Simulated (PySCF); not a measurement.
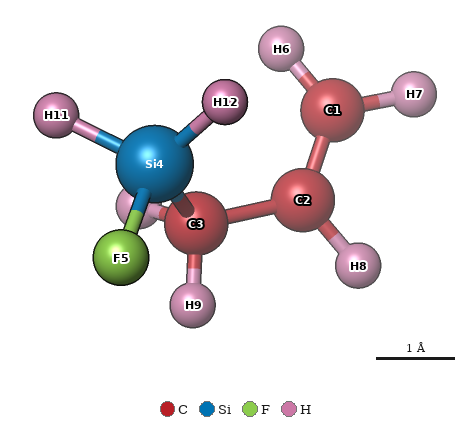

Figure 1. The structure (ball-and-stick view, seen at a tilt; atoms are numbered from 1 in the order of the input). Bond lengths as drawn: C–C 1.28 to 1.49 Å, C–H 1.05 to 1.11 Å, C–Si 1.88 Å, F–Si 1.61 Å and H–Si 1.38 to 1.44 Å.

## What a change does: NMR shielding calculation on C$_{3}$H$_{7}$FSi

System: C$_{3}$H$_{7}$FSi.
Method of run 1: GIAO PBE0/pcSseg-1 NMR shielding, non-relativistic, gas phase (PySCF 2.14.0).

The geometry comes from this level: GFN2-xTB, MD frame at 425 fs, 300 K. Text and figures count atoms from 1; the logs count them from 0 in places.

## The input, run 1
```
{"job": {"kind": "nmr", "xc": "PBE0", "basis": "pcSseg-1", "pop": false}, "charge": 0, "multiplicity": 1}
C      1.005500     0.283300    -0.214700
C      0.404300     0.351200     0.909700
C     -0.866600    -0.371000     1.219000
Si    -2.417200     0.145000     0.290600
F     -3.518600     0.554500     1.394000
H      0.766200    -0.426400    -0.951000
H      1.900300     0.895200    -0.437900
H      0.842300     0.967600     1.718800
H     -1.004700    -0.252600     2.260300
H     -0.731800    -1.449000     1.123200
H     -2.973900    -1.078800    -0.238800
H     -2.298400     1.165400    -0.626600
```

The first line tells a small driver script what to run in PySCF; the rest is the geometry in Å.

Command:
```bash
OMP_NUM_THREADS=1 python <driver script> task.json out
```

Hardware: 1 CPU thread, shared host.

## Output (run 1)
```
coarse grid: 10312 points
cycle   1  E = -507.3710755698  dE =  4.647e-01  |g| = 6.208e-01  |ddm| = 3.026e+00
cycle   2  E = -507.3215140133  dE =  4.956e-02  |g| = 8.611e-01  |ddm| = 1.113e+00
cycle   3  E = -507.4441872637  dE = -1.227e-01  |g| = 7.978e-02  |ddm| = 6.684e-01
cycle   4  E = -507.4453361813  dE = -1.149e-03  |g| = 2.424e-02  |ddm| = 7.583e-02
cycle   5  E = -507.4454691378  dE = -1.330e-04  |g| = 3.330e-03  |ddm| = 2.271e-02
cycle   6  E = -507.4454713630  dE = -2.225e-06  |g| = 1.159e-03  |ddm| = 4.111e-03
final grid: 94760 points
cycle   7  E = -507.4797490139  dE = -2.436e-05  |g| = 6.144e-03  |ddm| = 1.709e-02
cycle   8  E = -507.4797442856  dE =  4.728e-06  |g| = 7.460e-03  |ddm| = 1.122e-02
cycle   9  E = -507.4797587078  dE = -1.442e-05  |g| = 9.920e-04  |ddm| = 6.458e-03
cycle  10  E = -507.4797589366  dE = -2.288e-07  |g| = 1.879e-04  |ddm| = 8.452e-04
cycle  11  E = -507.4797589450  dE = -8.398e-09  |g| = 3.241e-05  |ddm| = 1.659e-04
cycle  12  E = -507.4797589451  dE = -1.683e-10  |g| = 1.442e-05  |ddm| = 3.768e-05
converged SCF energy = -507.4797589451

GIAO shielding tensors (ppm)
atom      isotropic    diamagn.    paramagn.     s11        s22        s33       span
  0 C       67.790     256.633    -188.843    -42.323     87.902    157.792    200.116
  1 C       49.449     256.383    -206.934    -66.368     55.441    159.274    225.642
  2 C      169.558     253.996     -84.438    154.796    159.877    194.001     39.205
  3 Si     337.480     875.938    -538.457    283.475    331.395    397.572    114.097
  4 F      389.230     463.142     -73.912    352.707    371.182    443.801     91.094
  5 H       27.207      33.930      -6.723     23.888     26.613     31.121      7.232
  6 H       26.190      29.966      -3.776     23.703     24.883     29.984      6.281
  7 H       25.158      30.968      -5.811     22.687     25.629     27.156      4.469
  8 H       30.728      30.952      -0.223     26.605     29.730     35.850      9.245
  9 H       29.608      31.430      -1.821     25.526     28.311     34.988      9.461
 10 H       26.720      28.717      -1.997     23.012     25.776     31.373      8.362
 11 H       27.641      29.883      -2.242     24.373     26.831     31.719      7.347
```

For run 2 the input was changed thus:
```diff
-C      1.005500     0.283300    -0.214700
-C      0.404300     0.351200     0.909700
-C     -0.866600    -0.371000     1.219000
-Si    -2.417200     0.145000     0.290600
-F     -3.518600     0.554500     1.394000
-H      0.766200    -0.426400    -0.951000
-H      1.900300     0.895200    -0.437900
-H      0.842300     0.967600     1.718800
-H     -1.004700    -0.252600     2.260300
-H     -0.731800    -1.449000     1.123200
-H     -2.973900    -1.078800    -0.238800
-H     -2.298400     1.165400    -0.626600
+C      1.238900     0.340500    -0.610700
+C      0.547800     0.358800     0.521200
+C     -0.698900    -0.405500     0.793100
+Si    -2.148500     0.703800     0.210300
+F     -3.469700     0.363100     1.076100
+H      0.830700    -0.079300    -1.566000
+H      2.176500     0.747900    -0.683300
+H      1.009800     0.933500     1.290200
+H     -0.956200    -0.497800     1.839100
+H     -0.691500    -1.338800     0.266100
+H     -2.433300     0.497900    -1.243800
+H     -1.735500     2.114700     0.428300
```

Predict how the results change.

With the same method and basis, run 2 lies 6.1 kcal/mol lower. The HOMO goes from −7.58 to −7.21 eV. The dipole moment goes from 1.63 to 1.23 D. Of all shieldings, the largest change is that of Si4, by +19.4 ppm. The number of SCF iterations is the same.

## Output (run 2)
```
coarse grid: 10312 points
cycle   1  E = -507.3857029456  dE =  3.400e-01  |g| = 5.973e-01  |ddm| = 3.001e+00
cycle   2  E = -507.3347829855  dE =  5.092e-02  |g| = 8.461e-01  |ddm| = 1.005e+00
cycle   3  E = -507.4527481045  dE = -1.180e-01  |g| = 7.702e-02  |ddm| = 5.929e-01
cycle   4  E = -507.4538595389  dE = -1.111e-03  |g| = 2.468e-02  |ddm| = 7.705e-02
cycle   5  E = -507.4539980961  dE = -1.386e-04  |g| = 5.224e-03  |ddm| = 2.366e-02
cycle   6  E = -507.4540027357  dE = -4.640e-06  |g| = 2.878e-03  |ddm| = 6.160e-03
final grid: 94760 points
cycle   7  E = -507.4895201751  dE = -1.696e-05  |g| = 7.828e-03  |ddm| = 1.761e-02
cycle   8  E = -507.4894991744  dE =  2.100e-05  |g| = 1.188e-02  |ddm| = 1.570e-02
cycle   9  E = -507.4895358137  dE = -3.664e-05  |g| = 1.417e-03  |ddm| = 9.869e-03
cycle  10  E = -507.4895363133  dE = -4.996e-07  |g| = 1.510e-04  |ddm| = 1.149e-03
cycle  11  E = -507.4895363184  dE = -5.132e-09  |g| = 3.591e-05  |ddm| = 1.662e-04
cycle  12  E = -507.4895363186  dE = -2.450e-10  |g| = 1.007e-05  |ddm| = 4.202e-05
converged SCF energy = -507.4895363186

GIAO shielding tensors (ppm)
atom      isotropic    diamagn.    paramagn.     s11        s22        s33       span
  0 C       62.655     256.472    -193.817    -52.932     79.924    160.974    213.906
  1 C       49.011     256.899    -207.889    -74.926     53.754    168.205    243.131
  2 C      167.747     252.661     -84.914    145.207    163.024    195.009     49.802
  3 Si     356.834     876.491    -519.658    314.577    332.869    423.055    108.478
  4 F      375.942     465.299     -89.357    350.960    363.938    412.929     61.969
  5 H       26.050      31.521      -5.471     22.880     24.990     30.278      7.398
  6 H       27.155      32.573      -5.417     23.834     26.759     30.872      7.038
  7 H       25.774      32.632      -6.858     23.599     25.422     28.300      4.701
  8 H       29.938      30.552      -0.613     26.071     28.659     35.085      9.014
  9 H       29.654      31.789      -2.135     25.555     28.470     34.937      9.382
 10 H       26.221      28.516      -2.295     22.862     25.212     30.588      7.726
 11 H       26.680      28.597      -1.917     23.460     26.214     30.366      6.906
```

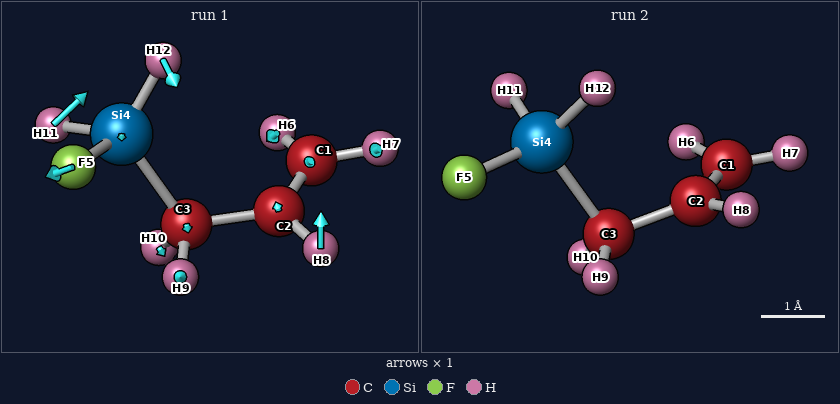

Figure 2. The two input geometries at one scale (ball-and-stick view, seen at a tilt). The teal arrows on the first give the shifts of the atoms after the best rigid fit, at true length. H11 moves most after the best rigid fit: 0.80 Å. By element the largest moves are H 0.80 Å, F 0.63 Å, C 0.21 Å, Si 0.13 Å. Among the contacts that change: Si4–H12 1.377 → 1.486 Å, C1–H7 1.107 → 1.025 Å, C1–H6 1.050 → 1.120 Å, Si4–H11 1.445 → 1.496 Å.

## The two runs side by side

| quantity | run 1 | run 2 |
| --- | --- | --- |
| outcome | converged | converged |
| total energy (hartree) | −507.479759 | −507.489536 |
| HOMO (eV) | −7.58 | −7.21 |
| LUMO (eV) | −0.01 | −0.02 |
| dipole moment (D) | 1.63 | 1.23 |
| shielding of C1 (ppm) | 67.8 | 62.7 |
| shielding of C3 (ppm) | 169.6 | 167.7 |
| shielding of Si4 (ppm) | 337.5 | 356.8 |
| shielding of F5 (ppm) | 389.2 | 375.9 |
| shielding of H6 (ppm) | 27.2 | 26.0 |
| shielding of H7 (ppm) | 26.2 | 27.2 |
| shielding of H12 (ppm) | 27.6 | 26.7 |
| SCF iterations | 12 | 12 |
| basis functions | 127 | 127 |
| wall time (shared host) | 8.8 s | 9.2 s |

Hardware used for the timed runs behind this: one thread of Arm Neoverse V1. The machines were shared with other jobs.
